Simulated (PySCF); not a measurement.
The calculation's input:

```
{"job": {"kind": "nmr", "xc": "PBE0", "basis": "pcSseg-1"}, "charge": 0, "multiplicity": 1}
N      3.718811     0.289432     0.095584
C      2.588785     0.169483     0.255923
C      1.199112     0.028948     0.435137
C      0.341949    -0.010909    -0.588418
Si    -1.525057    -0.228934    -0.405296
O     -1.977367    -0.140117     1.150788
H      0.867272    -0.047550     1.463615
H      0.751973     0.064465    -1.587810
H     -2.162936     0.818482    -1.205400
H     -1.908469    -1.589492    -0.748862
H     -1.888649     0.648864     1.678637
```

Run with:

```sh
OMP_NUM_THREADS=1 python probes_run.py task.json out
```

Geometry: GFN2-xTB.

Method: PBE0/pcSseg-1, SCF density, gas phase, non-relativistic (PySCF 2.14.0).

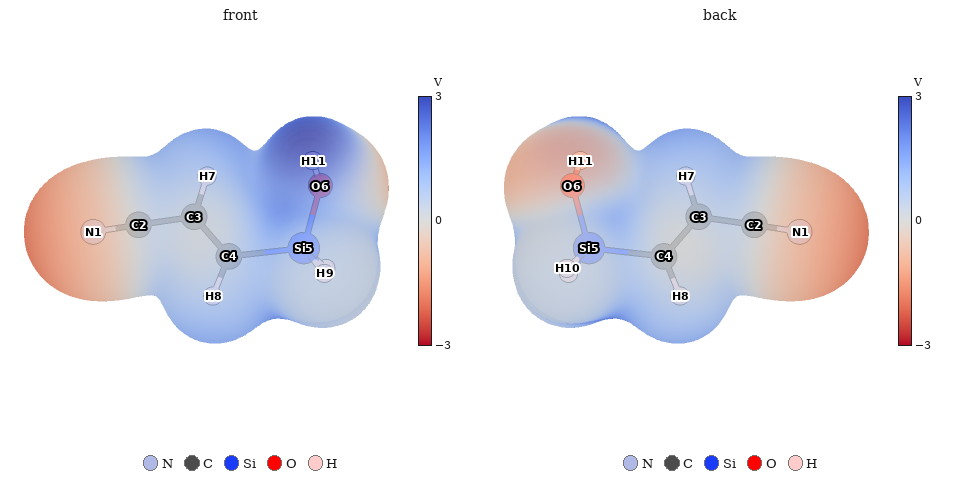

C$_{3}$H$_{5}$NOSi (SMILES N#C/C=C/[SiH2]O). The electrostatic potential painted on the density surface at 0.002 e/bohr³, seen from the front and from behind; red is negative and blue positive.

Q: Describe the electrostatic potential map.

A: The most negative region (about −1.8 V) lies over N1, the most positive (about +2.9 V) over H11. N1 is a likely acceptor of a hydrogen bond.

Q: What dipole moment does the calculation give?

A: Its dipole moment is 3.69 D.

Time and hardware: the PBE0/pcSseg-1 NMR shielding run behind this (11 atoms in its input) needed 26 s of wall time on one thread of Intel Xeon at 2.7 GHz, with a peak memory of 0.63 GiB. The host was shared with other jobs, which can slow a run.
